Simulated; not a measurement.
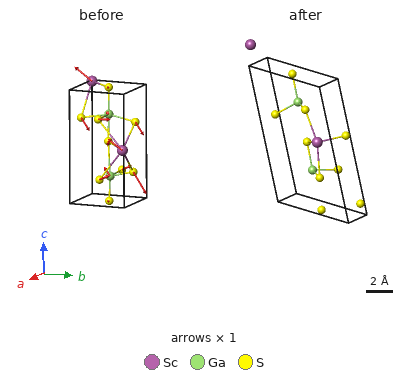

The structure of solid ScGaS₃ (built on the KZnF3-221 type type) before (left) and after (right) a relaxation, at one scale. The red arrows give the displacements (the part carried along by the change of the cell is left out), at their true length.

Style: ball-and-stick. Shown: the cell of the calculation, slightly off an axis.

Case: shaken.

The calculation used DFT, PBEsol, plane waves, PAW. Set-up: plane-wave cutoff 420 eV; k-point mesh 4 × 4 × 2; occupations fermi dirac; smearing width 0.05 eV; no spin polarisation; cell and atoms relaxed; force threshold 0.01 eV/Å; at most 120 steps.

Summarise the run.

Answer. The energy falls by 9.766 eV per cell of the calculation in 32 accepted moves (36 points after the start). The largest force component goes from 6.9 to 0.0022 eV/Å. The pressure goes from 7.92 to 0.01 GPa. The line search rejected the trial step at point 24 of the run, counted from 0. The SCF was repeated 3 times at an unchanged geometry on a basis and grid sized afresh for the cell, which shifted the energy by 0.479 eV per cell of the calculation at most. An S atom moves most relative to the cell: 2.04 Å along [0 1 −1]. By element the largest moves are S 2.04 Å, Sc 1.88 Å, Ga 0.89 Å. The drawn cell changes as follows: a 4.566 → 3.692 Å (−19.1 %), b 4.617 → 6.120 Å (+32.6 %), c 9.064 → 10.935 Å (+20.6 %), α 90.0° → 114.7°, β 89.4° → 90.0°, γ 89.4° → 90.0°; the volume changes by +17.5 %. Near-neighbour distances that change, for instance: S–Sc 3.147 → 7.416 Å, S–Sc 3.075 → 6.058 Å, S–Sc 3.177 → 6.058 Å, S–Sc 3.259 → 6.058 Å. New near contacts form: S–Sc (3.59 → 2.49 Å). Near contacts open: Ga–S (1.96 → 4.71 Å), Ga–S (2.03 → 3.21 Å), Ga–S (2.13 → 3.21 Å), Ga–S (2.40 → 4.71 Å). Among the angles between lasting bonds that change: S–Sc–S 86.5° → 162.3°, Sc–S–Sc 91.1° → 162.3°, Ga–S–Ga 175.5° → 105.1°. The space group (tolerance 0.01 Å) goes from P1 (No. 1) to Pm (No. 6). The run took 11 min on 2 threads of AMD EPYC (Zen 3) (shared host), peak memory 0.59 GiB.
